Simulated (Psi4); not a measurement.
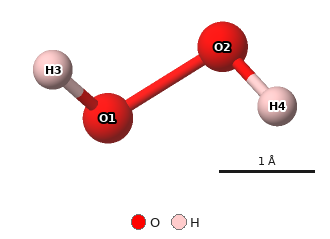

Fig. 1: The input geometry (ball-and-stick view, seen on its broad side; atoms are numbered from 1 in the order of the input).

## H$_{2}$O$_{2}$: single-point calculation

H$_{2}$O$_{2}$, computed with B3LYP/cc-pVTZ, RKS (Psi4 1.11).

The geometry comes from this level: PBE0-D4/def2-TZVP.

### Input (h2o2.in)
```
memory 1.6 GB

molecule geom {
  0 1
  O     -0.486800    -0.581100     0.030600
  O      0.048300     0.728400     0.206900
  H      0.186400    -1.117000     0.467400
  H      0.252100     0.969800    -0.704900
  symmetry c1
}

set {
  basis cc-pVTZ
  reference rks
  scf_type df
  orbital_optimizer_package ooo
}

energy('b3lyp')
```

Machine: 1 thread of Intel Xeon (Granite Rapids), 16 GiB of memory available, shared host.

Run as:
```bash
psi4 -i h2o2.in -o h2o2.out -n 1
```

### Output
```
Psi4 1.11 release

   => Loading Basis Set <=

    Name: CC-PVTZ
    Role: ORBITAL
    Keyword: BASIS

         ---------------------------------------------------------
                                   SCF
                              RKS Reference
                        1 Threads,   1525 MiB Core
         ---------------------------------------------------------

  ==> Geometry <==

    Molecular point group: c1
    Full point group: C1

    Geometry (in Angstrom), charge = 0, multiplicity = 1:

       Center              X                  Y                   Z               Mass
    ------------   -----------------  -----------------  -----------------  -----------------
         O           -0.293541768720    -0.646021863298    -0.074072360157    15.994914619570
         O            0.241558231280     0.663478136702     0.102227639843    15.994914619570
         H            0.379658231280    -1.181921863298     0.362727639843     1.007825032230
         H            0.445358231280     0.904878136702    -0.809572360157     1.007825032230

  Running in c1 symmetry.

  Rotational constants: A =     10.20079  B =      0.91052  C =      0.88068 [cm^-1]
  Rotational constants: A = 305812.07922  B =  27296.64642  C =  26402.17796 [MHz]
  Nuclear repulsion =   37.283118773714371

  Charge       = 0
  Multiplicity = 1
  Electrons    = 18
  Nalpha       = 9
  Nbeta        = 9

  ==> Algorithm <==

  SCF Algorithm Type is DF.
  DIIS enabled.
  MOM disabled.
  Fractional occupation disabled.
  Guess Type is SAD.
  Energy threshold   = 1.00e-06
  Density threshold  = 1.00e-06
  Integral threshold = 1.00e-12

  ==> Primary Basis <==

  Basis Set: CC-PVTZ
    Blend: CC-PVTZ
    Number of shells: 32
    Number of basis functions: 88
    Number of Cartesian functions: 100
    Spherical Harmonics?: true
    Max angular momentum: 3

  ==> DFT Potential <==

   => LibXC <=

    Version 7.1.2

   => Composite Functional: B3LYP <=

    B3LYP Hyb-GGA Exchange-Correlation Functional

    Deriv               =              1
    GGA                 =           TRUE
    Meta                =          FALSE

    Exchange Hybrid     =           TRUE
    MP2 Hybrid          =          FALSE

   => Exchange Functionals <=

    0.0800   Slater exchange
    0.7200         Becke 88

   => Exact (HF) Exchange <=

    0.2000               HF

   => Correlation Functionals <=

    0.1900   Vosko, Wilk & Nusair (VWN5_RPA)
    0.8100   Lee, Yang & Parr

   => LibXC Density Thresholds  <==

    XC_HYB_GGA_XC_B3LYP:  1.00E-15

   => Molecular Quadrature <=

    Radial Scheme          =       TREUTLER
    Pruning Scheme         =           NONE
    Nuclear Scheme         =       TREUTLER

    Blocking Scheme        =         OCTREE
    BS radius alpha        =              1
    Pruning alpha          =              1
    Radial Points          =             75
    Spherical Points       =            302
    Total Points           =          87966
    Total Blocks           =            701
    Max Points             =            256
    Max Functions          =             88
    Weights Tolerance      =       1.00E-15

   => Loading Basis Set <=

    Name: (CC-PVTZ AUX)
    Role: JKFIT
    Keyword: DF_BASIS_SCF

  ==> Integral Setup <==

  DFHelper Memory: AOs need 0.015 GiB; user supplied 0.909 GiB.
  SCF_SUBTYPE=INCORE selected. In-core MEM_DF algorithm will be used.
  Using in-core AOs.

  ==> MemDFJK: Density-Fitted J/K Matrices <==

    J tasked:                   Yes
    K tasked:                   Yes
    wK tasked:                   No
    Memory [MiB]:               930
    Algorithm:                 Core
    Schwarz Cutoff:           1E-12
    Mask sparsity (%):       0.0000
    Fitting Condition:        1E-10

   => Auxiliary Basis Set <=

  Basis Set: (CC-PVTZ AUX)
    Blend: CC-PVTZ-JKFIT
    Number of shells: 70
    Number of basis functions: 218
    Number of Cartesian functions: 262
    Spherical Harmonics?: true
    Max angular momentum: 4

  Cached 100.0% of DFT collocation blocks in 0.209 [GiB].

  Minimum eigenvalue in the overlap matrix is 2.9388146360E-03.
  Reciprocal condition number of the overlap matrix is 5.8357791982E-04.
    Using symmetric orthogonalization.

  ==> Pre-Iterations <==

  SCF Guess: Superposition of Atomic Densities via on-the-fly atomic UHF (no occupation information).

   -------------------------
    Irrep   Nso     Nmo
   -------------------------
     A         88      88
   -------------------------
    Total      88      88
   -------------------------

  ==> Iterations <==

                           Total Energy        Delta E     RMS |[F,P]|

   @DF-RKS iter SAD:  -151.16322694342236   -1.51163e+02   0.00000e+00
   @DF-RKS iter   1:  -151.50590115694911   -1.51506e+02   6.26493e-03 ADIIS+DIIS
   @DF-RKS iter   2:  -151.50590115694911    0.00000e+00   7.94603e-03 EDIIS+DIIS
   @DF-RKS iter   3:  -151.61063852099960   -1.04737e-01   5.34915e-04 EDIIS+DIIS
   @DF-RKS iter   4:  -151.61131558517135   -6.77064e-04   1.01330e-04 ADIIS+DIIS
   @DF-RKS iter   5:  -151.61134136209986   -2.57769e-05   7.10326e-06 DIIS
   @DF-RKS iter   6:  -151.61134136209986    0.00000e+00   7.40063e-06 DIIS
   @DF-RKS iter   7:  -151.61134149479744   -1.32698e-07   2.02381e-07 Converged
  Energy and wave function converged.

  ==> Post-Iterations <==

   Electrons on quadrature grid:
      Ntotal   =   17.9999994465 ; deviation = -5.535e-07

    Orbital Energies [Eh]
    ---------------------

    Doubly Occupied:

       1A    -19.184889     2A    -19.184822     3A     -1.131549
       4A     -0.899290     5A     -0.542874     6A     -0.498497
       7A     -0.429063     8A     -0.323093     9A     -0.283802

    Virtual:

      10A      0.015614    11A      0.028950    12A      0.090357
      13A      0.383605    14A      0.392898    15A      0.485550
      16A      0.490824    17A      0.553531    18A      0.590986
      19A      0.631936    20A      0.652695    21A      0.681909
      22A      0.687310    23A      0.812716    24A      0.820996
      25A      1.059669    26A      1.084396    27A      1.282605
      28A      1.368149    29A      1.425804    30A      1.512051
      31A      1.714986    32A      1.788183    33A      1.803666
      34A      1.878891    35A      1.922953    36A      2.064966
      37A      2.128050    38A      2.214880    39A      2.493781
      40A      2.606790    41A      3.153125    42A      3.201086
      43A      3.268099    44A      3.282755    45A      3.342726
      46A      3.396356    47A      3.421730    48A      3.559273
      49A      3.625635    50A      3.682418    51A      3.687461
      52A      3.733984    53A      3.832836    54A      3.932701
      55A      4.036128    56A      4.082446    57A      4.152848
      58A      4.294985    59A      4.404131    60A      4.468118
      61A      4.782874    62A      4.829702    63A      4.946837
      64A      5.007634    65A      5.135033    66A      5.278284
      67A      5.544984    68A      5.864620    69A      5.869078
      70A      6.134294    71A      6.279058    72A      6.330713
      73A      6.339069    74A      6.368883    75A      6.393145
      76A      6.591565    77A      6.598150    78A      6.610351
      79A      6.692847    80A      6.720337    81A      6.766356
      82A      6.878278    83A      7.070775    84A      7.101578
      85A      7.509563    86A      7.632316    87A     10.494316
      88A     11.072273

    Final Occupation by Irrep:
              A
    DOCC [     9 ]
    NA   [     9 ]
    NB   [     9 ]

  @DF-RKS Final Energy:  -151.61134149479665

   => Energetics <=

    Nuclear Repulsion Energy =             37.2831187737143708
    One-Electron Energy =                -282.4534658794991628
    Two-Electron Energy =                 108.0148863077351677
    DFT Exchange-Correlation Energy =     -14.4558806967469966
    Empirical Dispersion Energy =           0.0000000000000000
    VV10 Nonlocal Energy =                  0.0000000000000000
    Total Energy =                       -151.6113414947966191

Computation Completed

Properties will be evaluated at   0.000000,   0.000000,   0.000000 [a0]

Properties computed using the SCF density matrix

 Multipole Moments:

 ------------------------------------------------------------------------------------
     Multipole            Electronic (a.u.)      Nuclear  (a.u.)        Total (a.u.)
 ------------------------------------------------------------------------------------

 L = 1.  Multiply by 2.5417464519 to convert [e a0] to [Debye]
 Dipole X            :         -0.1808891            0.7731780            0.5922888
 Dipole Y            :          0.0607507           -0.2596362           -0.1988854
 Dipole Z            :          0.0979797           -0.4187680           -0.3207883
 Magnitude           :                                                    0.7023294

 ------------------------------------------------------------------------------------

	total time  =          2 seconds =       0.03 minutes

    Psi4 run time: 0:00:02.09
```

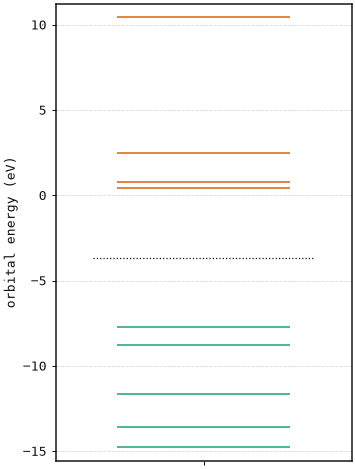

Fig. 2: Orbital energies near the frontier; the dotted line parts filled from empty levels, and levels within 0.02 eV of each other stand side by side. Highest filled −7.72 eV, lowest empty 0.42 eV, 8.14 eV apart.

### Key numbers

```csv
quantity,value
outcome,converged
total energy,−151.611341 hartree
basis functions,88
HOMO,−7.72 eV
LUMO,0.42 eV
dipole moment,1.79 D
wall time,2.8 s
peak memory,0.41 GiB
```
